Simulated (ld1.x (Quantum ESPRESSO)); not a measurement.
**Pseudopotential generation for V: PAW, Wu–Cohen**

Do these settings give a usable potential? It is generated, then checked for transferability, scattering, ghosts and hardness.

Method: ld1.x (Quantum ESPRESSO) 7.5, Wu–Cohen, scalar-relativistic.

### 1 Starting point

The settings as typed:

```
element                 : vanadium (V, Z = 23)
type                    : PAW
frozen core             : [Ne] 3s2
valence charge          : 11
reference configuration : 3p6 3d3 4s0 4p0 (charge +2)
partial waves           : 4s (bound, empty): rcut 1.85, rcutus 2.40 bohr; 4s channel at 3.2 Ry: rcut 1.85, rcutus 2.40 bohr; 3p (bound): rcut 1.35, rcutus 1.80 bohr; 4p (bound, empty): rcut 1.35, rcutus 1.80 bohr; 3d (bound): rcut 0.80, rcutus 1.10 bohr; 3d channel at 2.5 Ry: rcut 0.80, rcutus 1.10 bohr
local potential         : all-electron potential smoothed inside 1.05 bohr (lloc = -1)
core correction         : a·sin(br)/r model core, default radius (core density twice the valence density)
augmentation charge     : PSQ, inside the norm-conserving radii
```

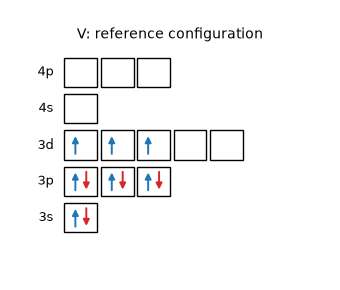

The outer shells as boxes. The arrows follow Hund's rule for the drawing; the calculation itself is spin-unpolarised.

The nodes and maxima of the atom's own shells, from an earlier all-electron run, set the scale for the radii.

All-electron outer shells of the reference configuration (Wu–Cohen, scalar-relativistic, ld1.x):

| shell | level (eV) | outermost node (bohr) | outermost maximum (bohr) |
| --- | --- | --- | --- |
| 3s | -86.57 | 0.38 | 0.82 |
| 3p | -60.49 | 0.35 | 0.84 |
| 3d | -21.28 | – | 0.88 |
| 4s | -17.56 | 1.16 | 2.46 |
| 4p | -12.75 | 1.27 | 2.94 |
| 4f | -3.83 | – | 6.37 |

### 2 The generation run

V.in reads:

```
 &input
   title='V', zed=23., rel=1, dft='WC', iswitch=3,
   config='[Ar] 3d3 4s0 4p0',
   nld=3, rlderiv=2.60, eminld=-6.0, emaxld=5.0, deld=0.02
 /
 &inputp
   pseudotype=3, lpaw=.true., tm=.true., lloc=-1, rcloc=1.05,
   nlcc=.true.,
   which_augfun='PSQ', rmatch_augfun_nc=.true.,
   file_pseudopw='V.UPF', file_wfcaegen='ae.wfc', file_wfcncgen='nc.wfc', file_beta='beta', file_chi='chi', file_wfcusgen='us.wfc'
 /
6
4S  1  0   0.00   0.00  1.85  2.40  0.0
4S  1  0   0.00   3.20  1.85  2.40  0.0
3P  2  1   6.00   0.00  1.35  1.80  0.0
4P  3  1   0.00   0.00  1.35  1.80  0.0
3D  3  2   3.00   0.00  0.80  1.10  0.0
3D  3  2   0.00   2.50  0.80  1.10  0.0
 &test
   configts(1)='3p6 3d3 4s0 4p0'
 /
```

Run with:

```
$ ld1.x < V.in > V.out
```

Output in V.out (without the banner and most projector matrices):

```text
     Program LD1 v.7.5
     --------------------------- All-electron run ----------------------------

     V
     scalar relativistic calculation

     atomic number is 23.00
     dft =WC   lsd =0 sic =0 latt =0  beta=0.20 tr2=1.0E-14
     Exchange-correlation= WC
                           (   1   4  11   4   0   0   0)
     mesh =1181 r(mesh) = 100.93793 a.u. xmin = -7.00 dx = 0.01250
     1 Ry =  13.60569312 eV, c = 137.03599908

     n l     nl                  e(Ry)          e(Ha)          e(eV)
     1 0     1S 1( 2.00)      -395.3877      -197.6939     -5379.5243
     2 0     2S 1( 2.00)       -45.4670       -22.7335      -618.6098
     2 1     2P 1( 6.00)       -38.1875       -19.0937      -519.5673
     3 0     3S 1( 2.00)        -6.3630        -3.1815       -86.5729
     3 1     3P 1( 6.00)        -4.4460        -2.2230       -60.4914
     3 2     3D 1( 3.00)        -1.5643        -0.7821       -21.2831
     4 0     4S 1( 0.00)        -1.2904        -0.6452       -17.5570
     4 1     4P 1( 0.00)        -0.9374        -0.4687       -12.7533

     final scf error:  2.2E-15 reached in  26 iterations

     Etot =   -1895.655955 Ry,    -947.827978 Ha,  -25791.713195 eV

     Ekin =    1913.259342 Ry,     956.629671 Ha,   26031.219475 eV
     Encl =   -4487.780367 Ry,   -2243.890183 Ha,  -61059.362472 eV
     Eh   =     767.665801 Ry,     383.832900 Ha,   10444.625303 eV
     Exc  =     -88.800731 Ry,     -44.400366 Ha,   -1208.195501 eV

     normalization and overlap integrals

     s(1S/1S) =  1.000000  <r> =   0.0665  <r2> =    0.0059  r(max) =   0.0435
     s(2S/2S) =  1.000000  <r> =   0.3084  <r2> =    0.1125  r(max) =   0.2565
     s(2P/2P) =  1.000000  <r> =   0.2741  <r2> =    0.0926  r(max) =   0.2074
     s(3S/3S) =  1.000000  <r> =   0.9494  <r2> =    1.0399  r(max) =   0.8204
     s(3P/3P) =  1.000000  <r> =   1.0154  <r2> =    1.2139  r(max) =   0.8411
     s(3D/3D) =  1.000000  <r> =   1.3149  <r2> =    2.2158  r(max) =   0.8843
     s(4S/4S) =  1.000000  <r> =   2.8107  <r2> =    8.9436  r(max) =   2.4645
     s(4P/4P) =  1.000000  <r> =   3.3340  <r2> =   12.6120  r(max) =   2.9359

     ------------------------ End of All-electron run ------------------------

     --------------------- Generating PAW atomic setup --------------------

      Generating local potential from pseudized AE potential:
      Matching radius rcloc =   1.0500

      Local pseudo, rcloc= 1.040 Estimated cut-off energy=    22.12 Ry

      Computing core charge for nlcc:

       r > 0.50 : true rho core
       r < 0.50 : rho core = a sin(br)/r    a=  22.75  b=   5.18

      Integrated core pseudo-charge :   4.70
      Wfc-us  4S rcutus= 2.374  Estimated cut-off energy=     7.76 Ry
      Wfc-us  4S rcutus= 2.374  Estimated cut-off energy=    16.63 Ry
      Wfc-us  3P rcutus= 1.803  Estimated cut-off energy=    26.26 Ry
      Wfc-us  4P rcutus= 1.803  Estimated cut-off energy=    50.04 Ry
      Wfc-us  3D rcutus= 1.094  Estimated cut-off energy=    93.89 Ry
      Wfc-us  3D rcutus= 1.094  Estimated cut-off energy=   116.95 Ry

     Required augmentation: PSQ   radius:    2.400000

     Q pseudized with Bessel functions
     Expected ecutrho=     644.5578 due to l1=  2   l2=  2

     Estimated PAW energy = -167.747821 Ryd

     The PAW screened D coefficients
     0.86983     0.89634     0.00000     0.00000     0.00000     0.00000
     0.89634     1.18249     0.00000     0.00000     0.00000     0.00000
     0.00000     0.00000    -1.36126     1.57474     0.00000     0.00000
     0.00000     0.00000     1.57474     1.20444     0.00000     0.00000
     0.00000     0.00000     0.00000     0.00000    -1.05403    -0.85731
     0.00000     0.00000     0.00000     0.00000    -0.85731    -0.62217

     The PAW descreened D coefficients (US)
     1.44829     1.59451     0.00000     0.00000     0.00000     0.00000
     1.59451    -0.57880     0.00000     0.00000     0.00000     0.00000
     0.00000     0.00000     4.60674     0.35664     0.00000     0.00000
     0.00000     0.00000     0.35664    -5.25566     0.00000     0.00000
     0.00000     0.00000     0.00000     0.00000     0.75829     1.11283
     0.00000     0.00000     0.00000     0.00000     1.11283     1.45225

     ------------------- End of pseudopotential generation -------------------

     [... the all-electron block is printed once more ...]


     Computing logarithmic derivative in   2.60720
     Computing logarithmic derivative in   2.60720
     Computing the partial wave expansion
     R is outside the sphere for l=    0 j= 0.00
     R is outside the sphere for l=    0 j= 0.00
     R is outside the sphere for l=    1 j= 0.00
     R is outside the sphere for l=    1 j= 0.00
     R is outside the sphere for l=    2 j= 0.00
     R is outside the sphere for l=    2 j= 0.00

     ---------------------- Testing the pseudopotential ----------------------

     V
     scalar relativistic calculation

     atomic number is 23.00   valence charge is 11.00
     dft = SLA  PW   WCX  PBC   lsd =0 sic =0 latt =0  beta=0.20 tr2=1.0E-14
     mesh =1181 r(mesh) = 100.93793 xmin = -7.00 dx = 0.01250

     n l     nl             e AE (Ry)        e PS (Ry)    De AE-PS (Ry)
     2 1     3P   1( 6.00)       -4.44604       -4.44604        0.00000
     3 2     3D   1( 3.00)       -1.56428       -1.56428       -0.00000
     1 0     4S   1( 0.00)       -1.29042       -1.29042        0.00000
     3 1     4P   1( 0.00)       -0.93735       -0.93735       -0.00000

     eps = 4.8E-15  iter =  4

     Etot =   -1895.655955 Ry,    -947.827978 Ha,  -25791.713195 eV
     Etotps =  -167.747800 Ry,     -83.873900 Ha,   -2282.325084 eV

     Ekin =     126.999731 Ry,      63.499865 Ha,    1727.919366 eV
     Encl =    -272.574697 Ry,    -136.287348 Ha,   -3708.567680 eV
     Ehrt =      66.627896 Ry,      33.313948 Ha,     906.518705 eV
     Ecxc =     -88.800730 Ry,     -44.400365 Ha,   -1208.195475 eV
     (Ecc =      -9.228652 Ry,      -4.614326 Ha,    -125.562208 eV)

     ---------------------- End of pseudopotential test ----------------------
```

It took 0.99 s on 1 thread, shared host. This counts the later configuration tests of the new file too.

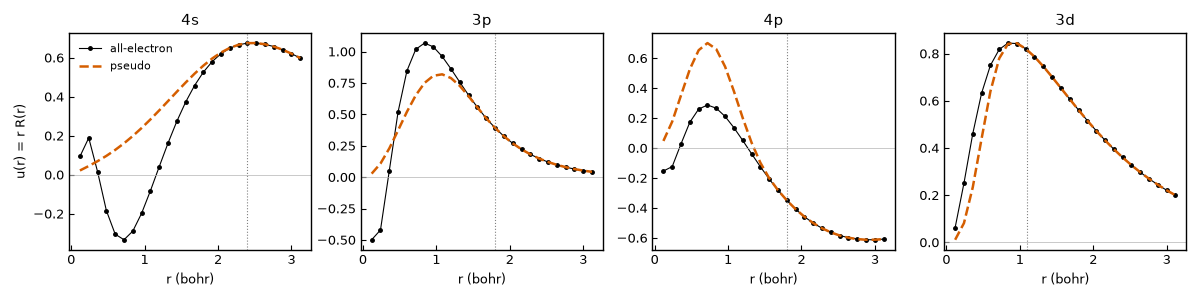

All-electron and pseudo partial waves (4s, 3p, 4p, 3d), with the matching radii dotted. The curves join 26 sampled radii, too few to resolve the innermost nodes.

### 3 Configuration tests

V.test.in reads:

```
 &input
   title='V', zed=23., rel=1, dft='WC', iswitch=2,
   config='[Ar] 3d3 4s0 4p0'
 /
 &test
   file_pseudo='V.UPF', nconf=8,
   configts(1)='3p6 3d3 4s0 4p0',
   configts(2)='3p6 3d3 4s2 4p0',
   configts(3)='3p6 3d3 4s1 4p0',
   configts(4)='3p6 3d2 4s0 4p0',
   configts(5)='3p6 3d4 4s1 4p0',
   configts(6)='3p6 3d3.5 4s1.5 4p0',
   configts(7)='3p6 3d3 4s0 4p1',
   configts(8)='3p6 3d2 4s2 4p1'
 /
```

Run with:

```
$ ld1.x < V.test.in > V.test.out
```

V.test.out, the pseudopotential blocks:

```text
     ---------------------- Testing the pseudopotential ----------------------

     V
     scalar relativistic calculation

     atomic number is 23.00   valence charge is 11.00
     dft =SLA  PW   WCX  PBC   lsd =0 sic =0 latt =0  beta=0.20 tr2=1.0E-14
     mesh =1181 r(mesh) = 100.93793 xmin = -7.00 dx = 0.01250

     n l     nl             e AE (Ry)        e PS (Ry)    De AE-PS (Ry)
     2 1     3P   1( 6.00)       -4.44604       -4.44604        0.00000
     3 2     3D   1( 3.00)       -1.56428       -1.56428       -0.00000
     1 0     4S   1( 0.00)       -1.29042       -1.29042        0.00000
     3 1     4P   1( 0.00)       -0.93735       -0.93735       -0.00000

     eps = 4.9E-15  iter =  4

     Etot =   -1895.655955 Ry,    -947.827978 Ha,  -25791.713195 eV
     Etotps =  -167.747800 Ry,     -83.873900 Ha,   -2282.325084 eV

     Ekin =     126.999731 Ry,      63.499865 Ha,    1727.919365 eV
     Encl =    -272.574697 Ry,    -136.287348 Ha,   -3708.567679 eV
     Ehrt =      66.627896 Ry,      33.313948 Ha,     906.518705 eV
     Ecxc =     -88.800730 Ry,     -44.400365 Ha,   -1208.195475 eV
     (Ecc =      -9.228652 Ry,      -4.614326 Ha,    -125.562208 eV)

     ---------------------- End of pseudopotential test ----------------------
```

7 tests gave no usable energy difference (3p6 3d3 4s2 4p0; 3p6 3d3 4s1 4p0; 3p6 3d2 4s0 4p0; 3p6 3d4 4s1 4p0; others); the test run stopped with "negative rho".

### 4 Does it scatter like the atom?

Taken from the files of the generation run. The phase is arctan(r·u′/u) with u = r·R, unwrapped, with energies in Ry. A pole is an energy at which the radial function vanishes at the test radius. The pseudo phase is shifted by a multiple of π to meet the all-electron one at the reference energy. Levels narrower than the energy grid can be missing from the poles. Left out: p, where the overlap operator is not positive , so their phases aren't trusted. The last column is the largest difference on the grid between −1 and +1 Ry.

| channel | radius (bohr) | reference (Ry) | poles AE | poles PS | window around the reference with phases within 0.05 rad (Ry) | largest difference near zero (rad) |
| --- | --- | --- | --- | --- | --- | --- |
| s | 2.61 | -1.29 | 0.93 | 0.92 | below 4.5 | 0.001 |
| d | 2.61 | -1.56 | -1.37, 3.33 | -1.37, 3.33 | the whole range | 0.001 |

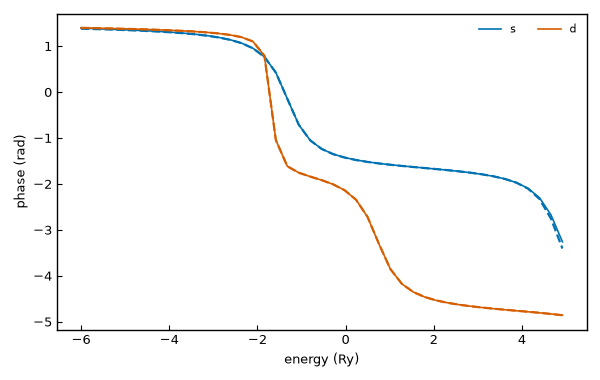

All-electron (solid) and pseudo (dashed) phases against energy.

### 5 Plane-wave convergence, by spherical Bessel functions

This step uses the generator's waves and projectors in a separate script. Basis: spherical Bessel functions vanishing at 20 bohr, q² up to the cutoff; potential fixed at the reference.

No cutoffs are read. The overlap operator is not positive in p (lowest eigenvalue -0.842), so the test is not defined there. Ghost test: ghost state, bound below the all-electron valence or empty levels of the same l: s at -171.4 eV (p not tested).

### 6 What came out

```
                                                quantity                        value
                                                 cutoffs               not determined
                                            bound ghosts              s at -171.41 eV
                                     configuration tests  no usable energy difference
largest phase difference near zero energy, channels read                    0.001 rad
         lowest eigenvalue of the overlap (Bessel basis)                   -0.842 (p)
               density cutoff estimated by the generator                       645 Ry
```

What this shows: It has a bound ghost (s), a state that the atom doesn't have, and that rules the file out. The overlap operator is not positive definite in p, so a plane-wave run would break down once the basis is large enough. The test run broke off, so later configurations gave nothing; no test gave an energy difference. No cutoffs are read. Near zero energy the phases of the channels with partial waves that could be evaluated agree within 0.001 rad. All of this concerns the isolated atom, not yet a solid.
